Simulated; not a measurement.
# 6 CH3OH in a periodic box: molecular dynamics, part 2 of 3

Purpose: to see how the packed molecules move, order and perhaps react. The start is relaxed first. Runs: 20 steps of 0.5 fs under a Langevin thermostat at 250 K; 30 steps of 2 fs under a Nosé-Hoover thermostat at 250 K. The molecules were packed at random to 0.794 g/cm³.

DFT r2SCAN+D3(BJ), plane waves, PAW, scalar-relativistic, no spin polarisation. The steps go on from the part before.

## Step 4: Run 1

20 steps of 0.5 fs under a Langevin thermostat at 250 K, from the relaxed start.

File input.yaml:

```yaml
crystal:
  lattice:
    - [7.380323, 0.0, 0.0]
    - [0.0, 7.380323, 0.0]
    - [0.0, 0.0, 7.380323]
  atoms:
    - { symbol: C, position: [0.42863011, 0.34230301, 0.73210856] }
    - { symbol: O, position: [0.29267159, 0.37336669, 0.86962398] }
    - { symbol: H, position: [0.39151293, 0.42600712, 0.61584015] }
    - { symbol: H, position: [0.30588822, 0.28095218, 0.96150953] }
    - { symbol: H, position: [0.56435675, 0.38349053, 0.77825289] }
    - { symbol: H, position: [0.43098397, 0.19968265, 0.69197308] }
    - { symbol: C, position: [0.69951195, 0.85366684, 0.87335124] }
    - { symbol: O, position: [0.82320151, 0.70648901, 0.87495869] }
    - { symbol: H, position: [0.60477699, 0.83007288, 0.98418405] }
    - { symbol: H, position: [0.91562765, 0.72733372, 0.78519755] }
    - { symbol: H, position: [0.76733531, 0.98390757, 0.89634178] }
    - { symbol: H, position: [0.62092437, 0.85991898, 0.74764979] }
    - { symbol: C, position: [0.99419202, 0.43342219, 0.50586203] }
    - { symbol: O, position: [1.06541095, 0.42041092, 0.32590294] }
    - { symbol: H, position: [1.00809563, 0.3012393, 0.57029528] }
    - { symbol: H, position: [1.07572507, 0.54428039, 0.28231278] }
    - { symbol: H, position: [1.0692663, 0.53260244, 0.58642018] }
    - { symbol: H, position: [0.85031739, 0.4703357, 0.50513189] }
    - { symbol: C, position: [0.60831315, 0.48660242, 0.19903414] }
    - { symbol: O, position: [0.45657386, 0.49574953, 0.32084791] }
    - { symbol: H, position: [0.69716181, 0.59936326, 0.2338789] }
    - { symbol: H, position: [0.36249989, 0.41000837, 0.2883575] }
    - { symbol: H, position: [0.6846393, 0.36091337, 0.21654021] }
    - { symbol: H, position: [0.56658558, 0.50175118, 0.05819493] }
    - { symbol: C, position: [0.24259919, 0.93516268, 0.34542671] }
    - { symbol: O, position: [0.21477885, 0.76439533, 0.26082864] }
    - { symbol: H, position: [0.1252618, 1.01994594, 0.3167536] }
    - { symbol: H, position: [0.31644234, 0.68478577, 0.29247764] }
    - { symbol: H, position: [0.25831356, 0.92013422, 0.49239795] }
    - { symbol: H, position: [0.36391056, 1.00294899, 0.29112715] }
    - { symbol: C, position: [0.20881175, 0.907604, 0.87221192] }
    - { symbol: O, position: [0.25403992, 0.74734161, 0.77599608] }
    - { symbol: H, position: [0.15517467, 1.00491849, 0.7743712] }
    - { symbol: H, position: [0.26169534, 0.64556704, 0.85933662] }
    - { symbol: H, position: [0.10866694, 0.88173704, 0.97739284] }
    - { symbol: H, position: [0.32929777, 0.96714453, 0.93615596] }
basis:
  ecutwfc: 500.0
kpoints:
  mp_grid: { grid: [1, 1, 1] }
hamiltonian:
  xc: r2scan
  dispersion: d3bj
scf:
  occupations: { method: fermi_dirac, width: 0.02 }
  lower_state_search: "off"
md:
  timestep: 0.5
  n_steps: 20
  ensemble: nvt_langevin
  temperature: 250.0
  initial_velocities: maxwell_boltzmann
  seed: 882347
  friction: 0.02
```

Launch:

```sh
> dft run input.yaml --threads 1 --pin off --max-ram 3072MiB --backend cpu --events-out ev --progress --plain --runs-dir out
```

The program printed, shortened:

```text
Warning: md: disabling space-group detection — thermal motion breaks the input geometry's symmetry, so no spatial operation reduces the k-mesh or symmetrises the density; time reversal is kept, so that k and −k are solved as one point where they differ and the mesh holds both, and exact [...]
Warning: the engine holds no damping parameters fitted to this dispersion correction and functional, so the run takes those fitted to r2scan beside the three-body term, which d3bj leaves out (hamiltonian.dispersion, under Limitations)
Warning: RAYON_NUM_THREADS=1 ignored (pool sized by the plan → 1); use --threads N
[...]
Pseudopotentials: kind: paw
[...]
Bands: 78, of which v1, the nominal top of the filled ones, is band 42 counted from 1 (41 counted from 0)
Symmetry: 1 space group operations
k-points: 1
[...]
SCF iter   1: F=-5305.290037 eV  HF=-5306.023517 eV  |F-HF|=7.33e-1  |Δ(HF+E_count)|=         —  Δρ=6.13e-3  dr2=1.63e-1  dr2_τ=2.04e0  ethr=1.77e-3  ⟨swp⟩=6.0  Hψ=371  notcnv=0  defer=10
[...]
md step     0: t =     0.00 fs  T =   243.1 K  F+E_penalty+E_count = -5305.36776074 eV  E_kin = 1.131025 eV  (9 SCF iters)
[...]
md step     1: t =     0.50 fs  T =   226.0 K  F+E_penalty+E_count = -5305.34715631 eV  E_kin = 1.051881 eV  (7 SCF iters)
[...]
md step     2: t =     1.00 fs  T =   212.1 K  F+E_penalty+E_count = -5305.28601601 eV  E_kin = 0.987066 eV  (7 SCF iters)
[...]
```

## Step 5: The log goes on: dynamics from the start

The log, continued, shortened:

```text
[...]
md step     3: t =     1.50 fs  T =   195.8 K  F+E_penalty+E_count = -5305.19933694 eV  E_kin = 0.911004 eV  (7 SCF iters)
[...]
md step     7: t =     3.50 fs  T =   146.9 K  F+E_penalty+E_count = -5304.93662577 eV  E_kin = 0.683579 eV  (5 SCF iters)
[...]
md step    11: t =     5.50 fs  T =   145.7 K  F+E_penalty+E_count = -5304.87471445 eV  E_kin = 0.678166 eV  (6 SCF iters)
[...]
  atom   3  H      0.19054415    -0.35709293    -0.05307066
  atom   4  H      0.33227487    -0.04825567    -0.21037748
  atom   5  H     -0.67311159    -0.24322192     0.30709922
  atom   6  H      0.11706513    -0.00495321    -0.25471702
  atom   7  C     -0.07272061    -0.34347668     0.64227368
  atom   8  O     -0.47647408    -0.32151216    -0.01963468
[...]
--- MD trajectory: 20 steps, t = 0.0 → 10.0 fs ---
  final state: T = 203.5 K   F+E_penalty+E_count = -5305.00137629 eV   E_kin = 0.946805 eV
```

Run time: 7.9 min. Hardware: 1 thread of Arm Neoverse V2, shared host; peak memory 1.1 GiB.

## Step 6: Frames and traces

One step in 2; energies are changes from step 0; msd is the mean square displacement from the start, the centre of mass held:

```
time (fs)  T (K)  potential energy change (meV/atom)  msd H (Å²)  msd C (Å²)  msd O (Å²)
      0.0    243                                 0.0       0.000       0.000       0.000
      1.0    212                                 2.3       0.001       0.000       0.000
      2.0    185                                 7.3       0.002       0.000       0.000
      3.0    149                                11.0       0.004       0.000       0.000
      4.0    143                                12.5       0.006       0.001       0.000
      5.0    146                                13.2       0.008       0.001       0.001
      6.0    139                                14.4       0.009       0.001       0.001
      7.0    135                                16.2       0.011       0.002       0.001
      8.0    139                                16.7       0.012       0.002       0.002
      9.0    172                                14.0       0.013       0.003       0.002
     10.0    203                                10.2       0.014       0.003       0.003
```

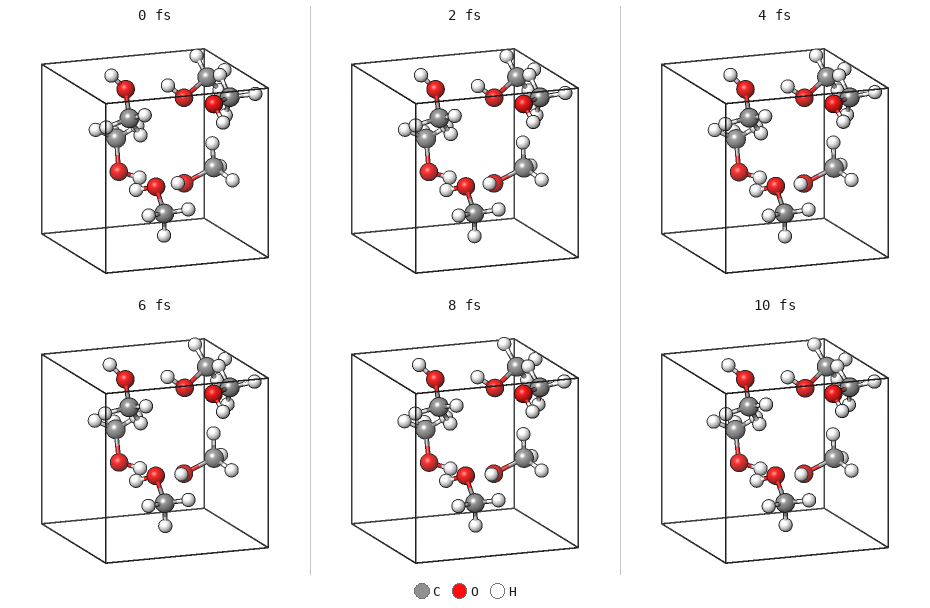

The system at six times, viewed slightly off an axis. Each atom of the cell is drawn once. Atoms are followed across the cell's faces. Sticks are the contacts of the first frame, kept unless stretched by 40 %.

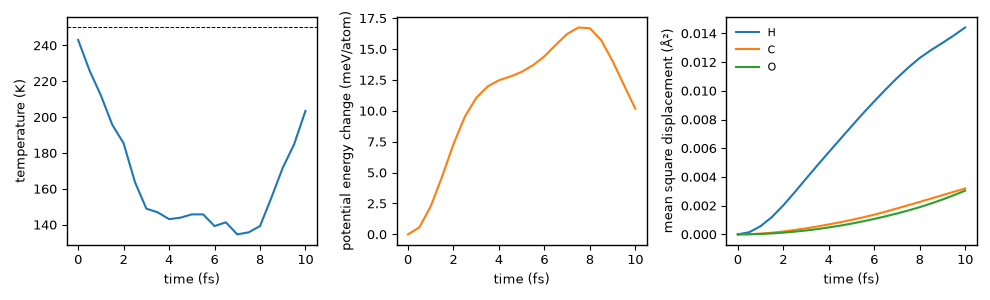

Time series of the run, each on its own scale. The dashed line is the set temperature.

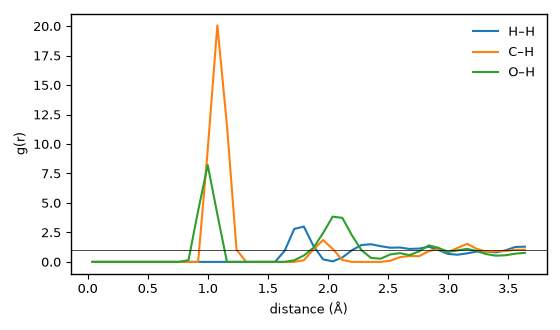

Pair distribution functions over the second half of the run, in bins of 0.08 Å, lightly smoothed, out to 3.7 Å.

First peaks of g(r) (not always the tallest), and, where a minimum follows, the mean number of second-named atoms round a first-named one up to the next minimum:

| pair | peak (Å) | height | minimum (Å) | neighbours |
| --- | --- | --- | --- | --- |
| H–H | 1.80 | 3.0 | 2.04 | 1.5 |
| C–H | 1.08 | 20.1 | 1.32 | 3.0 |
| O–H | 1.00 | 8.2 | 1.16 | 1.0 |

## Step 7: Positions and forces

Extended XYZ, with forces in eV/Å:

```xyz
36
Lattice="7.380 0.000 0.000 0.000 7.380 0.000 0.000 0.000 7.380" Properties=species:S:1:pos:R:3:forces:R:3 pbc="T T T" time_fs=3.5 T=147 dE=0.4311
C     3.166    2.524    5.427   -0.900   -0.756    0.600
O     2.149    2.752    6.411   -0.122    0.712    0.446
H     2.877    3.165    4.624   -0.164   -0.127   -0.939
H     2.142    2.077    7.095    0.186   -0.099   -0.073
H     4.153    2.849    5.695    0.652    0.102    0.696
H     3.148    1.446    5.237    0.300    0.264   -0.701
C     5.164    6.306    6.435   -0.552   -0.297    0.484
O     6.072    5.206    6.461   -0.340    0.234   -0.327
H     4.461    6.091    7.257    0.136    0.156   -0.313
H     6.782    5.370    5.834    0.119   -0.014   -0.086
H     5.673    7.243    6.687   -0.046    0.063   -0.235
H     4.535    6.412    5.514    0.717   -0.227    0.431
C     7.337    3.190    3.702   -1.065   -0.372    0.525
O     7.864    3.113    2.385   -0.272   -0.363    0.073
H     7.394    2.201    4.197    0.099    0.399   -0.468
H     7.935    4.028    2.083    0.153    0.250   -0.130
H     7.917    3.879    4.303    0.100    0.245    0.207
H     6.242    3.498    3.750    1.119   -0.240   -0.287
C     4.491    3.599    1.478   -0.029    0.361   -0.456
O     3.372    3.648    2.395    0.864    0.437   -0.511
H     5.163    4.430    1.719   -0.182   -0.230    0.124
H     2.699    3.029    2.113   -0.499   -0.253   -0.036
H     5.039    2.671    1.589    0.157   -0.202    0.094
H     4.229    3.722    0.403   -0.230   -0.080    0.755
C     1.777    6.914    2.524    0.147   -0.788    1.957
O     1.592    5.627    1.920    0.767    0.444    0.529
H     0.915    7.550    2.393   -0.146    0.159   -0.650
H     2.431    5.135    2.139   -0.907   -0.104   -0.221
H     1.881    6.843    3.662   -0.060   -0.273   -1.256
H     2.710    7.340    2.179    0.079    0.529   -0.315
C     1.545    6.686    6.451    0.901    0.018   -0.456
O     1.887    5.529    5.727    0.211   -0.658   -0.143
H     1.131    7.348    5.702   -0.151    0.599    0.112
H     1.945    4.750    6.308   -0.017    0.119    0.023
H     0.868    6.469    7.228   -1.092   -0.146    0.806
H     2.419    7.131    6.949    0.067    0.140   -0.256
36
Lattice="7.380 0.000 0.000 0.000 7.380 0.000 0.000 0.000 7.380" Properties=species:S:1:pos:R:3:forces:R:3 pbc="T T T" time_fs=6.5 T=141 dE=0.5524
C     3.159    2.520    5.452    0.307   -0.257    0.252
O     2.131    2.754    6.405   -0.293    0.694    0.889
H     2.867    3.158    4.626    0.033   -0.531   -0.564
H     2.044    2.070    7.085    0.343    0.081   -0.346
H     4.191    2.885    5.702   -0.774   -0.394    0.482
H     3.159    1.431    5.279    0.344    0.517   -0.676
C     5.159    6.305    6.433    0.597   -0.361    0.601
O     6.068    5.202    6.464    0.137    0.130   -0.828
H     4.482    6.058    7.223   -0.676    0.034    0.504
H     6.802    5.343    5.841   -0.379    0.011    0.256
H     5.671    7.219    6.725    0.057    0.350   -0.172
H     4.553    6.449    5.541    0.286   -0.254   -0.414
C     7.334    3.174    3.679    0.228    0.938    0.575
O     7.860    3.118    2.370   -0.071   -0.051   -0.533
H     7.362    2.211    4.151    0.261   -0.649   -0.013
H     7.958    4.039    2.053    0.025   -0.278    0.255
H     7.930    3.863    4.296   -0.119   -0.164   -0.023
H     6.294    3.501    3.743   -0.181    0.119   -0.343
C     4.496    3.613    1.485    0.075   -0.895   -0.002
O     3.382    3.641    2.415    0.156   -0.187   -1.056
H     5.174    4.418    1.706    0.176    0.255    0.447
H     2.692    3.021    2.094    0.294    0.522    0.373
H     5.038    2.657    1.577   -0.055    0.346    0.065
H     4.248    3.736    0.429   -0.556   -0.005    0.124
C     1.770    6.920    2.517    0.212   -0.031    0.095
O     1.599    5.621    1.913    0.449    0.901    0.589
H     0.905    7.578    2.377    0.262   -0.228   -0.753
H     2.452    5.175    2.121   -0.623   -0.470   -0.115
H     1.845    6.869    3.600    0.187   -0.502    0.337
H     2.730    7.343    2.161   -0.625    0.266   -0.022
C     1.550    6.680    6.456   -0.512   -0.366    1.517
O     1.904    5.539    5.727    0.343   -0.671   -0.362
H     1.104    7.325    5.712   -0.196    0.658    0.171
H     1.943    4.742    6.280    0.009    0.056    0.161
H     0.836    6.410    7.295    0.615    0.565   -1.066
H     2.426    7.163    6.954   -0.334   -0.146   -0.405
36
Lattice="7.380 0.000 0.000 0.000 7.380 0.000 0.000 0.000 7.380" Properties=species:S:1:pos:R:3:forces:R:3 pbc="T T T" time_fs=10.0 T=203 dE=0.3664
C     3.150    2.516    5.479    0.330    0.159   -0.353
O     2.105    2.759    6.405   -0.325    0.623    0.631
H     2.869    3.096    4.595    0.191   -0.357   -0.053
H     1.953    2.051    7.041    0.332   -0.048   -0.210
H     4.161    2.892    5.768   -0.673   -0.243    0.307
H     3.207    1.451    5.259    0.117   -0.005   -0.255
C     5.165    6.300    6.442   -0.073   -0.344    0.642
O     6.058    5.199    6.469   -0.476   -0.322   -0.020
H     4.439    6.015    7.209   -0.098    0.430   -0.061
H     6.794    5.309    5.876    0.406    0.279   -0.483
H     5.673    7.218    6.724    0.042    0.291    0.153
H     4.598    6.483    5.526    0.236   -0.400   -0.297
C     7.335    3.162    3.664    1.022    0.825    0.896
O     7.847    3.121    2.348    0.099    0.000   -0.570
H     7.344    2.170    4.115    0.184   -0.039   -0.204
H     7.985    4.044    2.044   -0.075   -0.347    0.333
H     7.957    3.849    4.297   -0.382   -0.641   -0.329
H     6.327    3.535    3.723   -0.702    0.149   -0.213
C     4.505    3.624    1.497    0.413   -0.814   -0.039
O     3.396    3.631    2.429    0.521    0.289   -0.625
H     5.214    4.434    1.701   -0.330   -0.131    0.429
H     2.694    3.048    2.098    0.032    0.134    0.112
H     5.058    2.663    1.568   -0.215    0.543    0.014
H     4.216    3.761    0.456   -0.393   -0.043    0.027
C     1.766    6.932    2.510   -0.347   -0.636   -0.905
O     1.611    5.623    1.910   -0.483    1.161    0.232
H     0.942    7.593    2.257   -0.218   -0.193   -0.239
H     2.437    5.175    2.115    0.301   -0.739    0.161
H     1.830    6.852    3.566    0.042   -0.170    1.124
H     2.675    7.359    2.135    0.605    0.495   -0.177
C     1.553    6.674    6.467   -1.168    0.426    0.381
O     1.927    5.552    5.714    0.191   -0.518   -0.104
H     1.046    7.362    5.744    0.392   -0.195    0.692
H     1.933    4.752    6.269    0.050    0.070   -0.002
H     0.843    6.390    7.292    0.606    0.421   -0.797
H     2.417    7.182    6.937   -0.154   -0.112   -0.196
```

On run 1: Against a set 250 K the second half averages 154 K, going from 146 to 203 K over that half; 14 meV/atom has gone into potential energy, and a thermostat that acts over some 50 fs has not made it up in 10 fs. Over the second half H atoms stand 0.1 Å (root mean square) from where they began, and the farthest move is 0.3 Å.

## Step 8: Run 2

30 steps of 2 fs under a Nosé-Hoover thermostat at 250 K, starting from the last frame of an earlier run, with new velocities.

File input.yaml:

```yaml
crystal:
  lattice:
    - [7.380323, 0.0, 0.0]
    - [0.0, 7.380323, 0.0]
    - [0.0, 0.0, 7.380323]
  atoms:
    - { symbol: C, position: [0.42677799, 0.34094115, 0.74230833] }
    - { symbol: O, position: [0.28526823, 0.37381238, 0.86784504] }
    - { symbol: H, position: [0.38868573, 0.41950645, 0.62265739] }
    - { symbol: H, position: [0.26459958, 0.27787552, 0.95396258] }
    - { symbol: H, position: [0.56377156, 0.39180429, 0.78154336] }
    - { symbol: H, position: [0.43447783, 0.19653853, 0.71254671] }
    - { symbol: C, position: [0.6997669, 0.85359581, 0.87288846] }
    - { symbol: O, position: [0.82081328, 0.70449, 0.87647087] }
    - { symbol: H, position: [0.6014735, 0.8149972, 0.97681411] }
    - { symbol: H, position: [0.92050863, 0.71936335, 0.7961316] }
    - { symbol: H, position: [0.76869609, 0.97798904, 0.91111293] }
    - { symbol: H, position: [0.62297654, 0.87844799, 0.74875007] }
    - { symbol: C, position: [0.9938281, 0.42846259, 0.49641081] }
    - { symbol: O, position: [1.0632739, 0.42282079, 0.3181019] }
    - { symbol: H, position: [0.99506397, 0.29402379, 0.55754101] }
    - { symbol: H, position: [1.08195096, 0.54794883, 0.27698605] }
    - { symbol: H, position: [1.07816826, 0.52152015, 0.58216932] }
    - { symbol: H, position: [0.85731231, 0.47901347, 0.50450097] }
    - { symbol: C, position: [0.61037608, 0.49108643, 0.20288667] }
    - { symbol: O, position: [0.46017301, 0.49195911, 0.32904682] }
    - { symbol: H, position: [0.70641958, 0.60072575, 0.23051907] }
    - { symbol: H, position: [0.36503613, 0.41292359, 0.28428777] }
    - { symbol: H, position: [0.68536308, 0.36082611, 0.21246306] }
    - { symbol: H, position: [0.57127966, 0.50959658, 0.06177789] }
    - { symbol: C, position: [0.2392234, 0.93927143, 0.34003838] }
    - { symbol: O, position: [0.2183036, 0.76188098, 0.25874645] }
    - { symbol: H, position: [0.12768934, 1.02884768, 0.30583495] }
    - { symbol: H, position: [0.33020831, 0.70118162, 0.28652303] }
    - { symbol: H, position: [0.24789774, 0.92836944, 0.48315052] }
    - { symbol: H, position: [0.36244973, 0.99709863, 0.2892952] }
    - { symbol: C, position: [0.21039538, 0.90423619, 0.87629721] }
    - { symbol: O, position: [0.26116247, 0.75222217, 0.77427805] }
    - { symbol: H, position: [0.14172016, 0.99748527, 0.77830654] }
    - { symbol: H, position: [0.26193432, 0.64391575, 0.8494233] }
    - { symbol: H, position: [0.11420109, 0.86586506, 0.98802508] }
    - { symbol: H, position: [0.32751571, 0.97309668, 0.93986363] }
basis:
  ecutwfc: 500.0
kpoints:
  mp_grid: { grid: [1, 1, 1] }
hamiltonian:
  xc: r2scan
  dispersion: d3bj
scf:
  occupations: { method: fermi_dirac, width: 0.02 }
  lower_state_search: "off"
  max_iter: 68
md:
  timestep: 2.0
  n_steps: 30
  ensemble: nvt_nose_hoover
  temperature: 250.0
  initial_velocities: maxwell_boltzmann
  seed: 970359
  nose_hoover: { tau: 50.0, chain_length: 3 }
```

Launch:

```sh
> dft run input.yaml --threads 1 --pin off --max-ram 3072MiB --backend cpu --events-out ev --progress --plain --runs-dir out
```

The program printed, shortened:

```text
Warning: md: disabling space-group detection — thermal motion breaks the input geometry's symmetry, so no spatial operation reduces the k-mesh or symmetrises the density; time reversal is kept, so that k and −k are solved as one point where they differ and the mesh holds both, and exact [...]
Warning: the engine holds no damping parameters fitted to this dispersion correction and functional, so the run takes those fitted to r2scan beside the three-body term, which d3bj leaves out (hamiltonian.dispersion, under Limitations)
Warning: RAYON_NUM_THREADS=1 ignored (pool sized by the plan → 1); use --threads N
[...]
Pseudopotentials: kind: paw
[...]
Bands: 78, of which v1, the nominal top of the filled ones, is band 42 counted from 1 (41 counted from 0)
Symmetry: 1 space group operations
k-points: 1
[...]
SCF iter   1: F=-5304.924355 eV  HF=-5305.657620 eV  |F-HF|=7.33e-1  |Δ(HF+E_count)|=         —  Δρ=6.21e-3  dr2=1.64e-1  dr2_τ=2.05e0  ethr=1.77e-3  ⟨swp⟩=6.0  Hψ=372  notcnv=0  defer=11
[...]
md step     0: t =     0.00 fs  T =   250.0 K  F+E_penalty+E_count = -5305.00137606 eV  E_kin = 1.131025 eV  conserved = -5303.87035107 eV  (9 SCF iters)
[...]
md step     6: t =    12.00 fs  T =   203.1 K  F+E_penalty+E_count = -5304.74593145 eV  E_kin = 0.918660 eV  conserved = -5303.83745373 eV  (9 SCF iters, 3 dispersion substeps)
[...]
md step     7: t =    14.00 fs  T =   198.5 K  F+E_penalty+E_count = -5304.70599577 eV  E_kin = 0.897960 eV  conserved = -5303.82294166 eV  (9 SCF iters, 3 dispersion substeps)
[...]
```

## Step 9: More of the same log: dynamics from the last frame of the run before

Output, continued, shortened:

```text
md step     8: t =    16.00 fs  T =   198.5 K  F+E_penalty+E_count = -5304.73233684 eV  E_kin = 0.898029 eV  conserved = -5303.85451851 eV  (9 SCF iters, 3 dispersion substeps)
[...]
md step    13: t =    26.00 fs  T =   179.1 K  F+E_penalty+E_count = -5304.59294683 eV  E_kin = 0.810425 eV  conserved = -5303.83867114 eV  (9 SCF iters, 3 dispersion substeps)
[...]
  atom   4  H      0.22784840     0.01661890    -0.64165936
  atom   5  H      0.26198362     0.29648183     0.64630321
  atom   6  H     -1.15193701    -1.12401147    -0.26142292
  atom   7  C      0.86090347    -0.32452781     0.55329036
  atom   8  O      0.67479435    -0.27211459    -1.40150678
[...]
--- MD trajectory: 30 steps, t = 0.0 → 60.0 fs ---
  final state: T = 210.0 K   F+E_penalty+E_count = -5304.48445106 eV   E_kin = 0.950155 eV
  conserved energy: peak-to-peak 7.220e-2 eV (2.005e-3 eV/atom) over 60.0 fs
```

Wall time 16 min (1 thread of Arm Neoverse V2, shared host); peak memory 1.1 GiB.

(Continued in part 3 of 3.)
